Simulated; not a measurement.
# Fe/GaP/Pt: predicting the conductance of a thicker barrier

Set-up. Plane waves with PAW datasets, PBE. Interfaces are relaxed in a short slab (with D3(BJ) where the barrier is layered), set between ideal electrode layers that go on as semi-infinite leads, and the zero-bias conductance G at 300 K comes from T(E) on a typed mesh. The error is the largest of the program's estimates from energy step, mesh, the leads' potential steps and neutrality; its separate bound for narrow resonances between the energies solved isn't counted and can be far larger. The lower electrode is Fe (bcc 001 sqrt2 x sqrt2), the upper Pt (fcc 001 sqrt2 x sqrt2) and the barrier GaP (zinc blende 001), on a net of side 4.002 Å; d is the distance between the electrodes' last planes. The runs are spin-polarised, with magnetic electrodes parallel.

The runs shown:

```tsv
planes in the barrier	d (Å)	G (S/m²)	error (%)	lead step (meV)
5	9.58	8.18e13	51	49
7	12.26	3.05e13	11	6
9	14.94	1.24e13	16	6
```

Q: A further run has 11 planes, d = 17.63 Å. Fit G ∝ exp(−βd) to the rows shown and predict its conductance.

Working: Take y = ln G: 32.04, 31.05 and 30.15. The means are d = 12.26 Å and y = 31.08; Σ(Δd Δy) = −5.05 and Σ(Δd)² = 14.36, so the slope is −0.352 Å⁻¹ (β = 0.352 Å⁻¹). At d = 17.63 Å, y = 31.08 − 0.352 × 5.37 = 29.19, or G = 4.75e12 S/m².

Check: The run gave 4.91e12 S/m², with an error estimate of 20 % and a lead step of 6 meV. The prediction is 0.967 times that, a miss under 10 %.

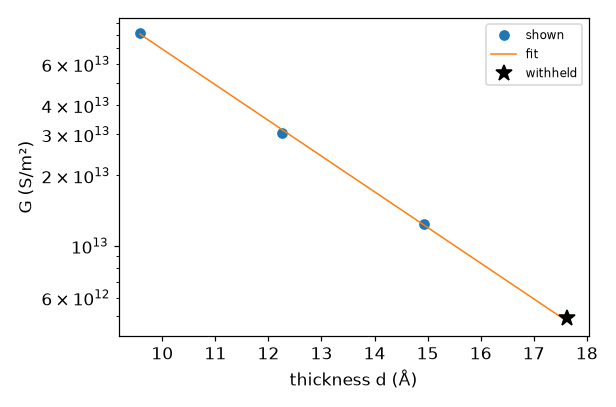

Fit and withheld run.

**Limits.** The interfaces are ideal, one cell wide, strained to a common net and relaxed from one registry with their symmetry kept. PBE's gaps are too small, so true decay constants are likely larger where the Fermi level lies deep in a gap. No spin-orbit coupling, phonons, disorder or image charges enter. The rows shown are chosen by tests on error estimates (under 100 to 120 %), lead steps (under 150 meV, though the program warns over 25), intact interfaces and, for fits, a steady trend in the rows shown; the data set holds 414 series of this kind, and not all pass.

Measured cost of this study's runs, whether or not they are used above (cutoff 420 eV), all on 1 × NVIDIA GB200 (shared by up to 2 runs) with 8 threads of Arm Neoverse V2, shared host:

| run | level | formula | atoms | k-mesh | wall time |
| --- | --- | --- | --- | --- | --- |
| cell relaxation | PBE, spin-polarised | Fe | 4 | 8×8×11 | 4.9 s |
| cell relaxation | PBE | Pt | 4 | 8×8×8 | 1.9 s |
| relaxation of atoms | PBE, spin-polarised | Ga4Fe8P3Pt8 | 23 | 6×6×1 | 45 s |
| SCF and transmission | PBE, spin-polarised | Ga3Fe26P2Pt22 | 53 | 8×8×1 | 8.4 min |
| SCF and transmission | PBE, spin-polarised | Ga4Fe26P3Pt22 | 55 | 8×8×1 | 8.6 min |
| SCF and transmission | PBE, spin-polarised | Ga5Fe26P4Pt22 | 57 | 8×8×1 | 9.1 min |
| SCF and transmission | PBE, spin-polarised | Ga6Fe26P5Pt22 | 59 | 8×8×1 | 9.5 min |

[Logs are printed without paths, hosts, clocks, repeated set-up lines and the standing remarks that a program may print on its own settings, such as how far it seeks lower states.]
